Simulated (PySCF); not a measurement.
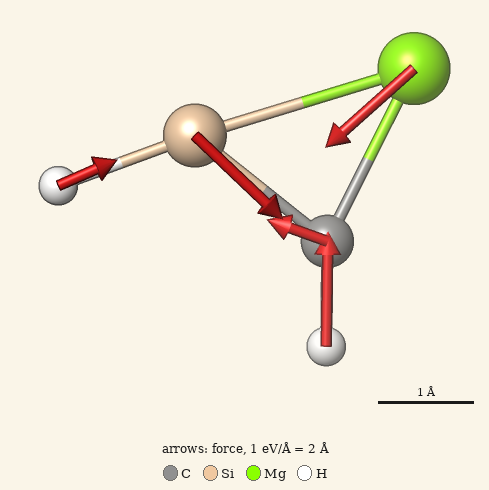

Starting geometry of CH2MgSi with the computed forces as red arrows. A ball-and-stick model, seen face on.

The calculation used RKS PBE0-D4/def2-TZVP, density fitting (PySCF). 

**Is this structure relaxed? If not, where do the atoms go?**

It isn't relaxed: the largest force vector, on the Si atom, is 0.65 eV/Å. The atoms end up moving mostly along the starting forces (cosine between the two patterns 0.87). The energy falls by 0.036 eV in 6 geometry steps. The atom that moves furthest after the best rigid fit is the Mg atom (0.047 Å). By element the largest moves are Mg 0.047 Å, H 0.035 Å, Si 0.028 Å, C 0.003 Å. Among the contacts that change: Mg–Si 2.428 → 2.371 Å, C–Mg 2.034 → 2.001 Å, C–Si 1.803 → 1.773 Å, H–Si 1.541 → 1.516 Å. The run took 46 s on 2 threads of Oxide Virtual Turin-like, on a shared host.
